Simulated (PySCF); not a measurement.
```xyz
12
charge 0, multiplicity 1
B     2.3942    0.2992    0.9705
P     0.8345    0.2855    0.0689
B    -0.6549   -0.4477    0.7449
O    -1.7724    0.2773    0.8626
C    -3.0742   -0.0432    1.1175
H     3.1597    1.1965    1.0210
H     2.8564   -0.6382    1.5316
H     0.2884    1.5691   -0.4315
H    -0.6007   -1.5919    1.1224
H    -3.1513   -1.0033    1.7124
H    -3.5171   -0.2963    0.1895
H    -3.6383    0.8012    1.5352
```

Geometry: a frame of a GFN2-xTB molecular-dynamics simulation, not a minimum.

What structure does this define?

The molecule is CH₇B₂OP. SMILES: `BPBOC`. It has no ring. Among its groups: B–H bond. Coordination, clear cases only: 2 B trigonal planar; 1 O bent; 1 C tetrahedral.

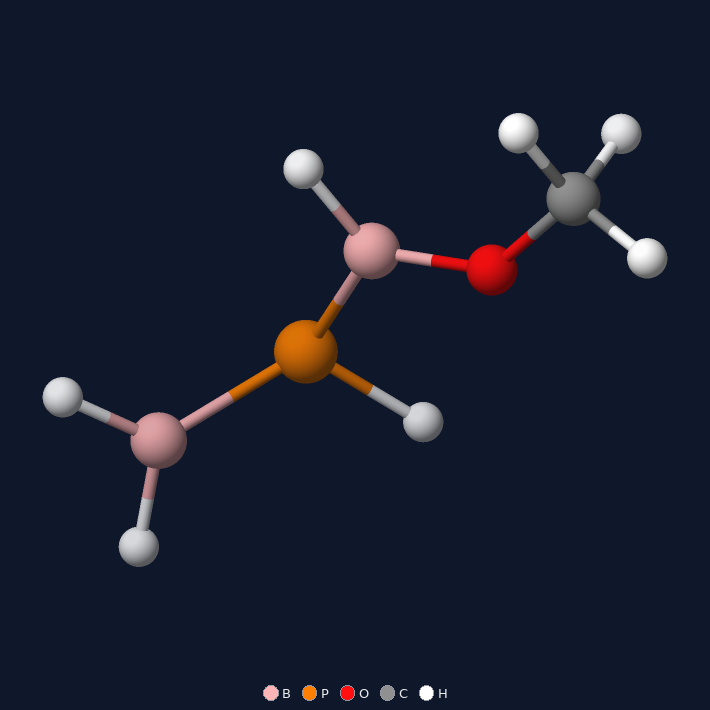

Run time: the TDDFT PBE0/def2-SVPD run behind this (12 atoms in its input) took 31 s on one thread (processor not recorded).
